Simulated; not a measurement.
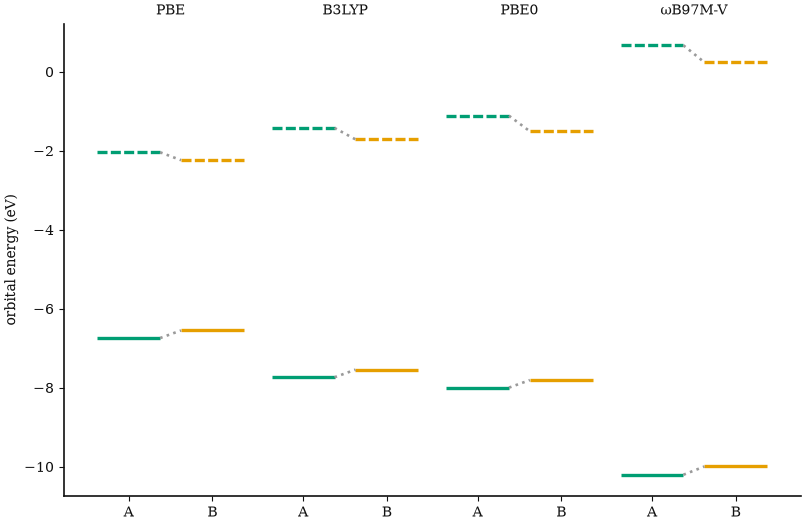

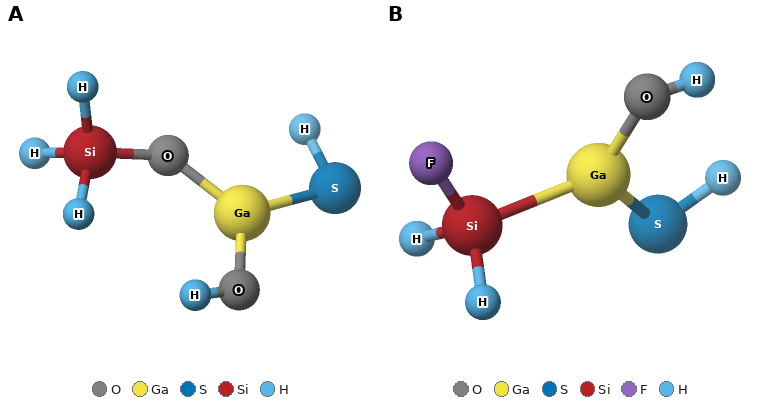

One change: A, GaSiH₅SO₂ (SMILES [OH][Ga]([SH])[O][SiH3]), becomes B, GaSiH₄SOF (SMILES [OH][Ga]([SH])[SiH2]F). SiH₃O (bound through O) on Ga is replaced by SiH₂F (bound through Si). HOMO (solid) and LUMO (dashed) computed in def2-TZVPP at PBE0-D4/def2-TZVP geometries, both minima by their frequencies, gas phase. Empty levels above zero depend strongly on the basis.

Question: What does the change do to HOMO and LUMO?

Answer: PBE: the HOMO rises by 0.19 eV, the LUMO falls by 0.20 eV, and the separation goes from 4.71 to 4.31 eV. B3LYP: the HOMO rises by 0.19 eV, the LUMO falls by 0.29 eV, and the separation goes from 6.32 to 5.83 eV. PBE0: the HOMO rises by 0.19 eV, the LUMO falls by 0.40 eV, and the separation goes from 6.89 to 6.30 eV. ωB97M-V: the HOMO rises by 0.21 eV, the LUMO falls by 0.43 eV, and the separation goes from 10.88 to 10.24 eV.

Question: Do the functionals agree on the effect?

Answer: They agree on the direction for both levels; the HOMO shift lies between 0.19 and 0.21 eV and the LUMO shift between −0.43 and −0.20 eV, while the separations themselves differ by up to 6.2 eV between functionals.

Note: one conformer of each flexible molecule.
